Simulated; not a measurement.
**CH2BFO: atomisation energy**

How much energy holds CH2BFO together? Aim: an atomisation energy, for CH2BFO, run from a script. SMILES: O=CBF.

All numbers are computed with an electronic-structure code, driven from Python. Level of theory: CAM-B3LYP/def2-SVPD.

## 1. Starting point

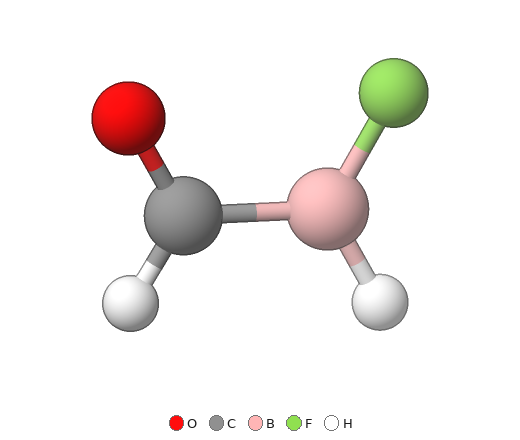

The starting structure, viewed from a chosen angle; oxygen red, carbon grey, boron pink, fluorine green, hydrogen white.

No structure file is read: the coordinates are typed or built in the script.

## 2. The code

Contents of tae_ch2bfo.py:

```python
# -*- coding: utf-8 -*-
"""Atomisation energy of CH2BFO at the given geometry."""

from collections import Counter

import dft as az
from ase import Atoms


def single_point(molecule, charge=0, unpaired=0):
    calc = (
        molecule.calculation()
        .basis(gaussian="def2-SVPD")
        .functional("CAM-B3LYP")
    )
    if charge:
        calc = calc.charge(charge)
    if unpaired:
        calc = calc.spin("collinear", total=unpaired)
    report = calc.run(threads=1).report
    if report["published_state_doubts"]:
        print("  doubts:", report["published_state_doubts"])
    return report["free_energy_ev"]

atoms = Atoms(["O", "C", "B", "F", "H", "H"], positions=[
    (1.0616, -0.607, -1.2824),
    (0.4451, 0.2728, -0.6114),
    (-0.4875, -0.1633, 0.5708),
    (-0.555, -1.5558, 0.886),
    (0.5768, 1.3223, -0.8509),
    (-0.9988, 0.667, 1.2417),
])
system = az.Crystal.molecule_from_ase(atoms)

# Hund ground states
unpaired = {"O": 2, "C": 2, "B": 1, "F": 1, "H": 1}
counts = Counter(site.symbol for site in system.cartesian_sites)
atom_energy = {s: single_point(az.Crystal.molecule().atom(s, (0, 0, 0)), 0, unpaired[s]) for s in counts}
whole = single_point(system, 0, 0)
for s, e in atom_energy.items():
    print(f"{s:2s} x{counts[s]}  {e:14.5f} eV")
print(f"CH2BFO: {whole:.5f} eV")
split = sum(counts[s] * e for s, e in atom_energy.items()) - whole
print(f"atomisation energy (no zero-point term): {23.060548 * split:.1f} kcal/mol, {split / sum(counts.values()):.3f} eV an atom")
```

## 3. The run

Launch:

```
> python tae_ch2bfo.py
```

Log:

```text
O  x1     -2040.47849 eV
C  x1     -1028.38616 eV
B  x1      -669.72712 eV
F  x1     -2711.06505 eV
H  x2       -13.54842 eV
CH2BFO: -6502.74633 eV
atomisation energy (no zero-point term): 599.4 kcal/mol, 4.332 eV an atom
```

It took 3 s on 1 thread of Arm Neoverse V2, shared host; peak memory 0.26 GiB.

Lines on the test bed's own set-up are left out of the output.

A comment line of the script is reworded here; the code is as run.

## 4. The engine's runs

From the records of these 6 runs:

```
run  system  unpaired or total moment  energy (eV)  <S²>  SCF cycles  CPU time (s)
  1       O                         2   -2040.4785  2.00          11          0.16
  2       C                         2   -1028.3862  2.00          11          0.14
  3       B                         1    -669.7271  0.75          12          0.17
  4       F                         1   -2711.0651  0.75          12          0.16
  5       H                         1     -13.5484  0.75           8          0.07
  6  CH2BFO                   not set   -6502.7463  0.00          18           1.9
```

Totals carry meaning only in balanced differences at one level of theory.

## 5. Results

| quantity | value |
| --- | --- |
| atomisation energy, no zero point | 599.4 kcal/mol |
| runs compared | 6 |

Zero-point motion and spin-orbit terms of the atoms are left out, and both would lower it. 599.4 kcal/mol from the electronic energies, without the zero-point term. The geometry is a force-field or estimated start, not a minimum of this method, and the basis set is short of its limit. All parts are taken at fixed geometry, without zero-point energy.
